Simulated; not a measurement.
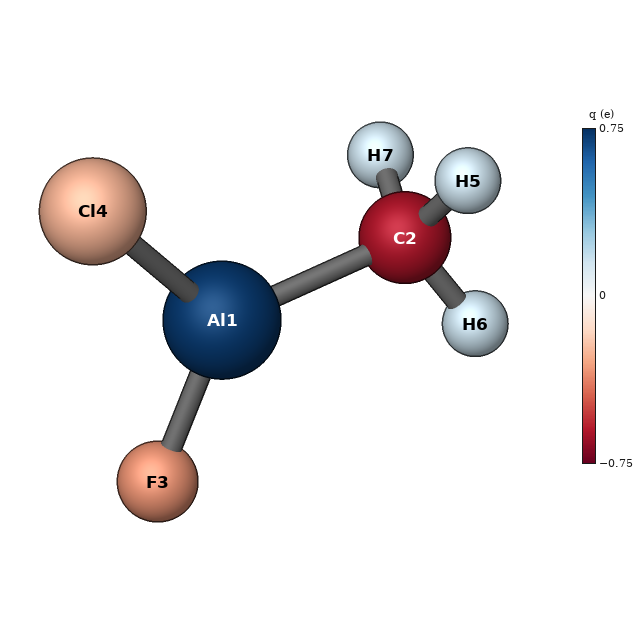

Atoms are coloured by their Mulliken charges. The geometry was computed by an optimisation with PBE0-D4/def2-TZVP. Method: RKS PBE0-D4/def2-TZVP.

> Which atom carries the highest charge (most positive or least negative)?

Al1 (0.72 e).

> And the lowest?

C2 (−0.60 e).

List the Mulliken charges.

```
atom  value (e)
 Al1       0.72
  C2      −0.60
  F3      −0.33
 Cl4      −0.25
  H5       0.16
  H6       0.16
  H7       0.15
```

Mulliken values depend strongly on the basis set and can even reverse the polarity of a bond.

A run of the PBE0-D4/def2-TZVP relaxation behind this (7 atoms in its input) took 7.5 s on 8 threads of Arm Neoverse V2. The host was shared, and the program was a development build.
